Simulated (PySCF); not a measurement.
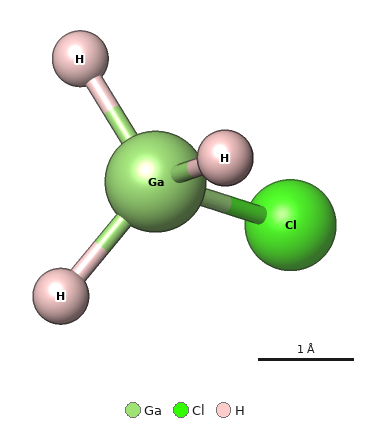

Figure 1. The input geometry (ball-and-stick view, seen at a tilt). Sticks mark near contacts. Bond lengths as drawn: Cl–Ga 2.09 Å and Ga–H 1.57 Å.

Run report: GaH₃Cl (charge −1), single-point calculation

GaH₃Cl, charge −1, computed with CCSDTQ/STO-6G, RHF (PySCF 2.14.0).

The run did not end well. The geometry comes from this level: GFN2-xTB.

**The input (job.py)**
```python
from pyscf import gto, scf, cc

mol = gto.M(
    atom='input.xyz',
    charge=-1,
    max_memory=1860,
    verbose=3,
    spin=0,
    basis='sto-6g',
)

mf = scf.RHF(mol)
mf.conv_tol = 1e-10
mf.kernel()
if not mf.converged:
    mf = mf.newton().run(mf.mo_coeff, mf.mo_occ)

mycc = cc.CCSDTQ(mf, frozen=14)
mycc.kernel()
etot = mycc.e_tot
print('E = %.10f Eh' % etot)
```

**File input.xyz**
```
5

Ga     0.002750    -0.000930    -0.104610
Cl     0.007540    -0.017830     1.986020
H      1.480820     0.011930    -0.640690
H     -0.748550     1.287050    -0.607140
H     -0.742550    -1.280220    -0.633580
```

Run as:
```bash
OMP_NUM_THREADS=1 python job.py
```

**Output**
```
converged SCF energy = -2372.38390515172
_make_eris_incore_RCCSDTQ
```

**What the run reported**

```csv
quantity,value
outcome,stopped at the time limit
basis functions,30
hardware,"1 thread of Arm Neoverse V1, 24 GiB of memory available, shared host"
wall time,60 s
peak memory,0.19 GiB
```

**What went wrong**

The run was cut off by its time limit, so the output is incomplete.
